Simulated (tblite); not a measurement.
# C$_{4}$H$_{10}$OSi$_{2}$: geometry relaxation (part 1 of 4)

System: C$_{4}$H$_{10}$OSi$_{2}$.
Method: GFN2-xTB geometry optimisation, gas phase (tblite 0.8.0).

It belongs to a series of runs on one base structure; here: H on C replaced by OSiH3.

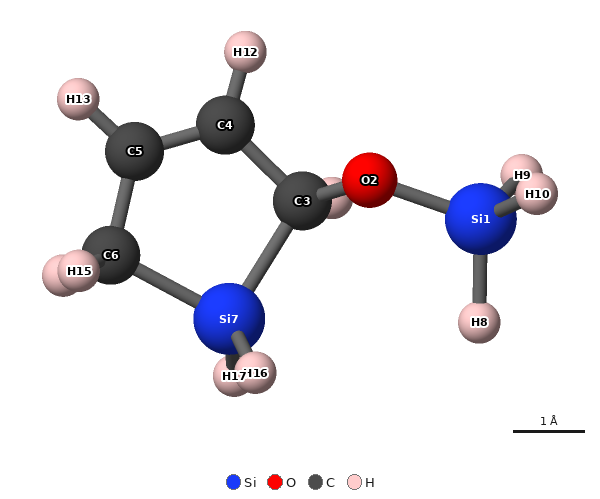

The structure as given in the input (ball-and-stick view, seen on its broad side; atoms are numbered from 1 in the order of the input).

Input file:
```
{"job": {"kind": "relax", "xc": "GFN2-xTB", "basis": "xTB"}, "charge": 0, "multiplicity": 1}
Si     2.946500    -0.069100     0.283700
O      1.418100     0.487200     0.687700
C      0.360800     0.339600    -0.235000
C     -0.679800     1.415800     0.095600
C     -1.951600     1.049700     0.369400
C     -2.327300    -0.410800     0.304800
Si    -0.707400    -1.316500    -0.159600
H      2.857800    -1.498700    -0.065700
H      3.422500     0.683700    -0.898000
H      3.865000     0.122000     1.426100
H      0.677100     0.497300    -1.276800
H     -0.368100     2.443300     0.140900
H     -2.711400     1.789900     0.625100
H     -3.086600    -0.583700    -0.454100
H     -2.690000    -0.740900     1.283200
H     -0.242500    -2.233900     0.934500
H     -0.790000    -1.963000    -1.492000
```

The first line tells a small driver script what to run in tblite; the rest is the geometry in Å.

Run on 1 CPU thread, shared host.

Launch command:
```bash
OMP_NUM_THREADS=1 python <driver script> task.json out
```

The program's output:
```
step      E/eV     max force
  0    -576.77616    1.832
  1    -576.87554    1.216
  2    -576.92175    0.681
  3    -576.94671    0.396
  4    -576.96473    0.330
  5    -576.97126    0.316
  6    -576.98673    0.267
  7    -576.99837    0.319
  8    -577.00922    0.249
  9    -577.01476    0.164
 10    -577.01886    0.175
 11    -577.02285    0.162
 12    -577.02660    0.141
 13    -577.02890    0.124
 14    -577.03051    0.138
 15    -577.03202    0.120
 16    -577.03351    0.086
 17    -577.03464    0.069
 18    -577.03539    0.069
 19    -577.03605    0.078
 20    -577.03683    0.073
 21    -577.03771    0.063
 22    -577.03863    0.065
 23    -577.03959    0.083
 24    -577.04061    0.114
 25    -577.04159    0.108
 26    -577.04234    0.065
 27    -577.04283    0.046
 28    -577.04319    0.046
 29    -577.04354    0.054
 30    -577.04386    0.047
 31    -577.04415    0.044
 32    -577.04440    0.038
 33    -577.04464    0.041
 34    -577.04485    0.038
 35    -577.04502    0.035
 36    -577.04517    0.036
 37    -577.04532    0.035
 38    -577.04546    0.029
 39    -577.04556    0.023
 40    -577.04563    0.025
 41    -577.04568    0.022
 42    -577.04574    0.023
 43    -577.04581    0.020
 44    -577.04587    0.016
 45    -577.04590    0.013
 46    -577.04592    0.010
 47    -577.04594    0.012
 48    -577.04596    0.012
 49    -577.04597    0.010
 50    -577.04599    0.009
```

Trajectory as extended XYZ (Å, eV, eV/Å), 48 of the 51 frames kept, from step=0 to step=50:
```
17
Properties=species:S:1:pos:R:3:forces:R:3 step=0 energy=-576.77616
Si    2.9465   -0.0691    0.2837   -0.7130   0.3740   0.3150
O     1.4181    0.4872    0.6877    1.5070  -0.8090  -0.6550
C     0.3608    0.3396   -0.2350   -1.4450   0.3090   0.2190
C    -0.6798    1.4158    0.0956   -1.3190  -1.0210   0.2030
C    -1.9516    1.0497    0.3694    1.3340   0.3090  -0.3660
C    -2.3273   -0.4108    0.3048    0.5640   0.1620   0.0980
Si   -0.7074   -1.3165   -0.1596    0.5900   0.1130   0.4270
H     2.8578   -1.4987   -0.0657   -0.0040   0.1210   0.0090
H     3.4225    0.6837   -0.8980   -0.0790  -0.1230   0.1650
H     3.8650    0.1220    1.4261   -0.5450   0.0830  -0.2170
H     0.6771    0.4973   -1.2768    0.3150   0.0850   0.1700
H    -0.3681    2.4433    0.1409    0.1490   0.0740   0.0060
H    -2.7114    1.7899    0.6251    0.2160  -0.2920  -0.0940
H    -3.0866   -0.5837   -0.4541   -0.2530   0.0790   0.1830
H    -2.6900   -0.7409    1.2832   -0.2420   0.0860  -0.2320
H    -0.2425   -2.2339    0.9345   -0.1600   0.3420  -0.5280
H    -0.7900   -1.9630   -1.4920    0.0850   0.1050   0.2970
17
Properties=species:S:1:pos:R:3:forces:R:3 step=1 energy=-576.87554
Si    2.9364   -0.0638    0.2882   -0.0940   0.0410  -0.0110
O     1.4396    0.4756    0.6784    0.2430  -0.4530  -0.6050
C     0.3402    0.3440   -0.2319   -0.4710   0.0750   0.1130
C    -0.6987    1.4012    0.0985    1.1030   0.4950  -0.1300
C    -1.9326    1.0541    0.3642   -1.1270  -0.3660   0.1930
C    -2.3192   -0.4085    0.3062    0.3330   0.0940  -0.0460
Si   -0.6990   -1.3149   -0.1535    0.3820   0.0790   0.2270
H     2.8578   -1.4970   -0.0656    0.0140   0.1500   0.0170
H     3.4213    0.6819   -0.8956   -0.0650  -0.1210   0.1570
H     3.8572    0.1232    1.4230   -0.5020   0.1010  -0.1400
H     0.6816    0.4985   -1.2743    0.1030   0.0870   0.3510
H    -0.3660    2.4444    0.1410   -0.0570  -0.4590  -0.0210
H    -2.7083    1.7858    0.6238    0.3450  -0.3500  -0.1430
H    -3.0902   -0.5825   -0.4515   -0.0460   0.1370   0.2890
H    -2.6935   -0.7396    1.2799   -0.1840   0.1320  -0.2030
H    -0.2447   -2.2290    0.9270   -0.0790   0.2320  -0.3680
H    -0.7888   -1.9615   -1.4878    0.1000   0.1260   0.3200
17
Properties=species:S:1:pos:R:3:forces:R:3 step=2 energy=-576.92175
Si    2.9308   -0.0610    0.2899    0.3590  -0.2100  -0.2570
O     1.4520    0.4643    0.6659   -0.5390  -0.1730  -0.3780
C     0.3249    0.3469   -0.2290    0.2520  -0.0660  -0.0410
C    -0.6907    1.4023    0.0979   -0.1040   0.2170   0.1610
C    -1.9408    1.0507    0.3647    0.1340  -0.1440  -0.0580
C    -2.3111   -0.4061    0.3061    0.0420  -0.0800  -0.0670
Si   -0.6900   -1.3131   -0.1477    0.1620   0.1340   0.0300
H     2.8579   -1.4941   -0.0653    0.0320   0.1200   0.0080
H     3.4199    0.6795   -0.8924   -0.0310  -0.0950   0.1090
H     3.8468    0.1252    1.4197   -0.4280   0.1200  -0.0400
H     0.6849    0.5002   -1.2683   -0.0170   0.0610   0.3600
H    -0.3660    2.4383    0.1407    0.0270  -0.2130  -0.0130
H    -2.7021    1.7791    0.6212    0.0640  -0.1190  -0.0620
H    -3.0923   -0.5801   -0.4462    0.0630   0.1180   0.2890
H    -2.6976   -0.7372    1.2756   -0.1350   0.1160  -0.1680
H    -0.2468   -2.2237    0.9186    0.0100   0.0910  -0.1790
H    -0.7869   -1.9590   -1.4814    0.1100   0.1240   0.3070
17
Properties=species:S:1:pos:R:3:forces:R:3 step=3 energy=-576.94671
Si    2.9340   -0.0631    0.2865    0.1480  -0.1740  -0.2470
O     1.4492    0.4564    0.6542   -0.3390  -0.1240  -0.1620
C     0.3219    0.3472   -0.2284    0.2470  -0.0610  -0.0460
C    -0.6911    1.4051    0.1006   -0.1430  -0.0630   0.1250
C    -1.9400    1.0474    0.3636    0.2070  -0.0620  -0.0520
C    -2.3068   -0.4065    0.3051    0.0080  -0.1080  -0.0200
Si   -0.6834   -1.3101   -0.1446    0.0110   0.1690  -0.0650
H     2.8585   -1.4910   -0.0650    0.0470   0.0190  -0.0190
H     3.4188    0.6769   -0.8892    0.0180  -0.0420   0.0140
H     3.8353    0.1280    1.4176   -0.3410   0.1340   0.0610
H     0.6862    0.5020   -1.2599   -0.0340   0.0780   0.1660
H    -0.3653    2.4326    0.1404    0.0800   0.0240   0.0070
H    -2.6985    1.7743    0.6191   -0.0300  -0.0550  -0.0360
H    -3.0923   -0.5772   -0.4393    0.0390   0.0860   0.1760
H    -2.7016   -0.7343    1.2710   -0.1010   0.0900  -0.1000
H    -0.2476   -2.2198    0.9119    0.0710  -0.0070  -0.0450
H    -0.7843   -1.9560   -1.4737    0.1110   0.0950   0.2410
17
Properties=species:S:1:pos:R:3:forces:R:3 step=4 energy=-576.96473
Si    2.9370   -0.0677    0.2788   -0.1210  -0.0750  -0.1350
O     1.4436    0.4450    0.6399    0.0510  -0.0850   0.1230
C     0.3215    0.3468   -0.2282    0.0960  -0.0490  -0.0370
C    -0.6918    1.4047    0.1049    0.0180  -0.1140   0.0520
C    -1.9374    1.0429    0.3619    0.1080  -0.0060  -0.0010
C    -2.3015   -0.4087    0.3041   -0.0310  -0.0540   0.0370
Si   -0.6768   -1.3032   -0.1429   -0.1000   0.1000  -0.0570
H     2.8602   -1.4880   -0.0654    0.0610  -0.1350  -0.0650
H     3.4184    0.6736   -0.8863    0.0770   0.0290  -0.1160
H     3.8165    0.1338    1.4173   -0.2610   0.1420   0.1430
H     0.6872    0.5057   -1.2494   -0.0260   0.1070  -0.1240
H    -0.3627    2.4286    0.1404    0.0810   0.1100   0.0260
H    -2.6954    1.7680    0.6161   -0.0910  -0.0120  -0.0170
H    -3.0921   -0.5725   -0.4294   -0.0190   0.0350   0.0030
H    -2.7078   -0.7296    1.2645   -0.0590   0.0370   0.0190
H    -0.2466   -2.2163    0.9046    0.1150  -0.0670   0.0550
H    -0.7792   -1.9510   -1.4610    0.1010   0.0340   0.0930
17
Properties=species:S:1:pos:R:3:forces:R:3 step=5 energy=-576.97126
Si    2.9361   -0.0704    0.2742   -0.1140  -0.0430  -0.0750
O     1.4427    0.4397    0.6369    0.1090  -0.0660   0.1760
C     0.3226    0.3459   -0.2287    0.0380  -0.0130  -0.0280
C    -0.6908    1.4036    0.1071    0.0810  -0.0650   0.0270
C    -1.9357    1.0411    0.3615    0.0380   0.0270   0.0260
C    -2.3002   -0.4102    0.3043   -0.0480  -0.0020   0.0460
Si   -0.6760   -1.2995   -0.1430   -0.0860   0.0160   0.0120
H     2.8618   -1.4892   -0.0666    0.0650  -0.1730  -0.0790
H     3.4194    0.6730   -0.8871    0.0820   0.0370  -0.1370
H     3.8059    0.1380    1.4193   -0.2540   0.1340   0.1310
H     0.6871    0.5087   -1.2478   -0.0170   0.1080  -0.1820
H    -0.3607    2.4284    0.1408    0.0630   0.0760   0.0310
H    -2.6956    1.7656    0.6148   -0.0730  -0.0210  -0.0200
H    -3.0924   -0.5703   -0.4259   -0.0390   0.0170  -0.0530
H    -2.7108   -0.7274    1.2627   -0.0450   0.0130   0.0660
H    -0.2446   -2.2161    0.9028    0.1090  -0.0470   0.0460
H    -0.7759   -1.9488   -1.4553    0.0910   0.0010   0.0150
17
Properties=species:S:1:pos:R:3:forces:R:3 step=6 energy=-576.98673
Si    2.9326   -0.0784    0.2610   -0.0070   0.0170   0.0560
O     1.4422    0.4252    0.6343    0.1440  -0.0250   0.1850
C     0.3267    0.3436   -0.2308   -0.0730   0.0830  -0.0130
C    -0.6860    1.4007    0.1132    0.1380   0.0680  -0.0200
C    -1.9308    1.0375    0.3615   -0.0740   0.0890   0.0720
C    -2.2986   -0.4132    0.3060   -0.0860   0.1230   0.0550
Si   -0.6757   -1.2911   -0.1418   -0.0130  -0.1740   0.1760
H     2.8674   -1.4970   -0.0718    0.0720  -0.1990  -0.1010
H     3.4242    0.6723   -0.8929    0.0630   0.0170  -0.1310
H     3.7722    0.1521    1.4275   -0.2400   0.0980   0.0650
H     0.6865    0.5189   -1.2487    0.0000   0.0820  -0.2010
H    -0.3543    2.4290    0.1427    0.0160  -0.0340   0.0430
H    -2.6977    1.7587    0.6108   -0.0090  -0.0290  -0.0240
H    -3.0941   -0.5646   -0.4191   -0.0630  -0.0190  -0.1500
H    -2.7196   -0.7218    1.2603   -0.0110  -0.0340   0.1490
H    -0.2366   -2.2162    0.8991    0.0820   0.0160   0.0130
H    -0.7652   -1.9436   -1.4415    0.0610  -0.0800  -0.1720
17
Properties=species:S:1:pos:R:3:forces:R:3 step=7 energy=-576.99837
Si    2.9301   -0.0852    0.2505    0.0820   0.0320   0.1120
O     1.4429    0.4131    0.6359    0.1000  -0.0010   0.0870
C     0.3303    0.3430   -0.2331   -0.1200   0.1170  -0.0010
C    -0.6807    1.3992    0.1183    0.1000   0.1310  -0.0420
C    -1.9267    1.0363    0.3626   -0.1110   0.1050   0.0830
C    -2.2995   -0.4138    0.3084   -0.0920   0.1650   0.0480
Si   -0.6764   -1.2871   -0.1381    0.0350  -0.2390   0.2090
H     2.8735   -1.5073   -0.0780    0.0790  -0.1450  -0.1000
H     3.4294    0.6720   -0.9003    0.0270  -0.0280  -0.0800
H     3.7398    0.1658    1.4359   -0.2090   0.0630   0.0130
H     0.6857    0.5290   -1.2532    0.0070   0.0420  -0.1170
H    -0.3485    2.4294    0.1451   -0.0080  -0.0870   0.0520
H    -2.7002    1.7529    0.6073    0.0370  -0.0060  -0.0170
H    -3.0965   -0.5603   -0.4163   -0.0460  -0.0300  -0.1690
H    -2.7269   -0.7178    1.2611    0.0160  -0.0460   0.1610
H    -0.2281   -2.2164    0.8970    0.0660   0.0430   0.0120
H    -0.7551   -1.9408   -1.4333    0.0370  -0.1170  -0.2510
17
Properties=species:S:1:pos:R:3:forces:R:3 step=9 energy=-577.01476
Si    2.9306   -0.0950    0.2389    0.0700  -0.0160   0.0450
O     1.4457    0.3967    0.6403   -0.0250   0.0210  -0.1610
C     0.3325    0.3456   -0.2367   -0.0870   0.0120   0.0140
C    -0.6735    1.4008    0.1244   -0.0690   0.0630  -0.0280
C    -1.9222    1.0392    0.3670   -0.0520   0.0380   0.0350
C    -2.3054   -0.4092    0.3139   -0.0140   0.0380   0.0080
Si   -0.6776   -1.2899   -0.1274    0.0110  -0.0930  -0.0190
H     2.8868   -1.5271   -0.0917    0.0900   0.0440  -0.0570
H     3.4378    0.6693   -0.9138   -0.0310  -0.1100   0.0360
H     3.6842    0.1884    1.4497   -0.0840   0.0210   0.0200
H     0.6842    0.5447   -1.2627   -0.0110  -0.0370   0.0970
H    -0.3398    2.4284    0.1513   -0.0040  -0.0230   0.0560
H    -2.7034    1.7469    0.6021    0.0350   0.1040   0.0240
H    -3.1004   -0.5551   -0.4193    0.0490  -0.0060  -0.0560
H    -2.7361   -0.7136    1.2691    0.0470  -0.0010   0.0460
H    -0.2117   -2.2163    0.8970    0.0630   0.0150   0.0700
H    -0.7388   -1.9419   -1.4323    0.0110  -0.0710  -0.1320
17
Properties=species:S:1:pos:R:3:forces:R:3 step=10 energy=-577.01886
Si    2.9326   -0.0970    0.2386   -0.0060  -0.0370  -0.0160
O     1.4464    0.3945    0.6378   -0.0410   0.0210  -0.1690
C     0.3301    0.3469   -0.2371   -0.0440  -0.0490   0.0040
C    -0.6739    1.4028    0.1245   -0.0940  -0.0090  -0.0040
C    -1.9228    1.0415    0.3691   -0.0160   0.0050   0.0070
C    -2.3075   -0.4066    0.3155    0.0260  -0.0380  -0.0060
Si   -0.6778   -1.2940   -0.1253   -0.0260  -0.0020  -0.1100
H     2.8920   -1.5305   -0.0962    0.0910   0.0780  -0.0380
H     3.4387    0.6659   -0.9159   -0.0250  -0.1100   0.0450
H     3.6713    0.1934    1.4530   -0.0340   0.0220   0.0630
H     0.6836    0.5468   -1.2629   -0.0300  -0.0460   0.1050
H    -0.3383    2.4278    0.1543    0.0060   0.0340   0.0510
H    -2.7032    1.7489    0.6018    0.0060   0.1310   0.0400
H    -3.1001   -0.5546   -0.4225    0.0740   0.0070   0.0040
H    -2.7363   -0.7132    1.2728    0.0450   0.0210  -0.0160
H    -0.2065   -2.2160    0.8993    0.0600   0.0040   0.0750
H    -0.7354   -1.9447   -1.4370    0.0080  -0.0330  -0.0360
17
Properties=species:S:1:pos:R:3:forces:R:3 step=11 energy=-577.02285
Si    2.9341   -0.0996    0.2380   -0.0690  -0.0380  -0.0400
O     1.4466    0.3924    0.6319   -0.0430   0.0210  -0.1210
C     0.3265    0.3474   -0.2373   -0.0100  -0.0870  -0.0100
C    -0.6757    1.4048    0.1246   -0.0800  -0.0620   0.0210
C    -1.9241    1.0437    0.3714    0.0050  -0.0140  -0.0160
C    -2.3087   -0.4047    0.3169    0.0570  -0.0820  -0.0170
Si   -0.6782   -1.2981   -0.1250   -0.0460   0.0570  -0.1450
H     2.8991   -1.5324   -0.1015    0.0890   0.0780  -0.0220
H     3.4392    0.6603   -0.9171   -0.0060  -0.0920   0.0300
H     3.6571    0.1990    1.4576    0.0010   0.0190   0.0860
H     0.6824    0.5481   -1.2610   -0.0530  -0.0470   0.0610
H    -0.3366    2.4275    0.1583    0.0070   0.0640   0.0430
H    -2.7026    1.7531    0.6023   -0.0140   0.1270   0.0510
H    -3.0984   -0.5538   -0.4254    0.0770   0.0130   0.0490
H    -2.7358   -0.7123    1.2760    0.0380   0.0310  -0.0630
H    -0.2003   -2.2153    0.9028    0.0430   0.0150   0.0500
H    -0.7317   -1.9480   -1.4422    0.0040  -0.0040   0.0430
17
Properties=species:S:1:pos:R:3:forces:R:3 step=12 energy=-577.02660
Si    2.9346   -0.1032    0.2366   -0.0930  -0.0140  -0.0140
O     1.4463    0.3897    0.6231   -0.0370   0.0200  -0.0320
C     0.3220    0.3464   -0.2378    0.0090  -0.0830  -0.0230
C    -0.6780    1.4062    0.1252   -0.0310  -0.0760   0.0400
C    -1.9261    1.0458    0.3737    0.0090  -0.0130  -0.0270
C    -2.3088   -0.4039    0.3181    0.0690  -0.0730  -0.0240
Si   -0.6789   -1.3016   -0.1265   -0.0420   0.0690  -0.1150
H     2.9085   -1.5333   -0.1077    0.0820   0.0470  -0.0090
H     3.4398    0.6526   -0.9181    0.0210  -0.0610   0.0000
H     3.6405    0.2057    1.4640    0.0150   0.0060   0.0700
H     0.6802    0.5490   -1.2581   -0.0750  -0.0420  -0.0230
H    -0.3347    2.4278    0.1633   -0.0060   0.0500   0.0320
H    -2.7020    1.7594    0.6034   -0.0160   0.0860   0.0530
H    -3.0953   -0.5526   -0.4273    0.0560   0.0080   0.0650
H    -2.7350   -0.7106    1.2781    0.0280   0.0230  -0.0830
H    -0.1928   -2.2138    0.9066    0.0130   0.0450   0.0000
H    -0.7273   -1.9515   -1.4466   -0.0030   0.0100   0.0880
17
Properties=species:S:1:pos:R:3:forces:R:3 step=13 energy=-577.02890
Si    2.9336   -0.1057    0.2357   -0.0670   0.0140   0.0260
O     1.4453    0.3881    0.6166   -0.0310   0.0160   0.0360
C     0.3189    0.3445   -0.2384    0.0080  -0.0400  -0.0280
C    -0.6796    1.4062    0.1264    0.0150  -0.0500   0.0400
C    -1.9276    1.0468    0.3748    0.0040   0.0010  -0.0210
C    -2.3074   -0.4044    0.3184    0.0520  -0.0210  -0.0230
Si   -0.6797   -1.3028   -0.1290   -0.0180   0.0430  -0.0470
H     2.9161   -1.5330   -0.1119    0.0730   0.0110  -0.0020
H     3.4406    0.6464   -0.9187    0.0360  -0.0380  -0.0190
H     3.6296    0.2101    1.4691    0.0080  -0.0080   0.0360
H     0.6775    0.5488   -1.2565   -0.0820  -0.0350  -0.0860
H    -0.3337    2.4282    0.1671   -0.0190   0.0060   0.0240
H    -2.7015    1.7645    0.6050    0.0010   0.0300   0.0460
H    -3.0925   -0.5516   -0.4272    0.0230  -0.0050   0.0450
H    -2.7341   -0.7090    1.2778    0.0190   0.0020  -0.0650
H    -0.1880   -2.2116    0.9085   -0.0100   0.0700  -0.0400
H    -0.7245   -1.9535   -1.4476   -0.0100   0.0030   0.0770
17
Properties=species:S:1:pos:R:3:forces:R:3 step=14 energy=-577.03051
Si    2.9319   -0.1068    0.2358   -0.0240   0.0330   0.0470
O     1.4439    0.3875    0.6131   -0.0260   0.0080   0.0640
C     0.3172    0.3427   -0.2394   -0.0010   0.0120  -0.0290
C    -0.6802    1.4054    0.1278    0.0390  -0.0110   0.0270
C    -1.9286    1.0474    0.3750    0.0000   0.0140  -0.0070
C    -2.3055   -0.4050    0.3180    0.0200   0.0330  -0.0180
Si   -0.6803   -1.3027   -0.1314    0.0080   0.0120   0.0160
H     2.9221   -1.5324   -0.1144    0.0620  -0.0110   0.0040
H     3.4417    0.6419   -0.9192    0.0380  -0.0250  -0.0210
H     3.6234    0.2125    1.4727   -0.0040  -0.0170   0.0080
H     0.6742    0.5479   -1.2571   -0.0780  -0.0290  -0.1100
H    -0.3336    2.4284    0.1699   -0.0250  -0.0330   0.0200
H    -2.7010    1.7681    0.6069    0.0220  -0.0180   0.0360
H    -3.0903   -0.5512   -0.4261   -0.0090  -0.0170   0.0110
H    -2.7331   -0.7081    1.2763    0.0140  -0.0170  -0.0320
H    -0.1854   -2.2087    0.9088   -0.0200   0.0790  -0.0560
H    -0.7232   -1.9547   -1.4467   -0.0150  -0.0140   0.0400
17
Properties=species:S:1:pos:R:3:forces:R:3 step=15 energy=-577.03202
Si    2.9298   -0.1071    0.2368    0.0190   0.0390   0.0460
O     1.4418    0.3874    0.6114   -0.0180  -0.0030   0.0550
C     0.3159    0.3411   -0.2408   -0.0080   0.0560  -0.0260
C    -0.6803    1.4043    0.1297    0.0430   0.0260   0.0040
C    -1.9293    1.0481    0.3750    0.0000   0.0180   0.0090
C    -2.3035   -0.4050    0.3173   -0.0190   0.0690  -0.0130
Si   -0.6809   -1.3022   -0.1336    0.0270  -0.0040   0.0590
H     2.9286   -1.5320   -0.1163    0.0490  -0.0160   0.0140
H     3.4434    0.6373   -0.9200    0.0310  -0.0180  -0.0100
H     3.6184    0.2140    1.4760   -0.0130  -0.0210  -0.0120
H     0.6696    0.5463   -1.2598   -0.0630  -0.0210  -0.1000
H    -0.3341    2.4281    0.1727   -0.0190  -0.0540   0.0180
H    -2.7003    1.7712    0.6095    0.0380  -0.0540   0.0260
H    -3.0885   -0.5512   -0.4250   -0.0360  -0.0230  -0.0220
H    -2.7318   -0.7077    1.2743    0.0100  -0.0310   0.0020
H    -0.1835   -2.2047    0.9080   -0.0200   0.0700  -0.0500
H    -0.7224   -1.9560   -1.4451   -0.0190  -0.0320  -0.0010
```

Cost: the GFN2-xTB geometry optimisation behind this (17 atoms in its input) needed 0.62 s of wall time on one thread of Intel Xeon Platinum 8259CL, with a peak memory of 0.18 GiB. The machine was shared with other jobs.
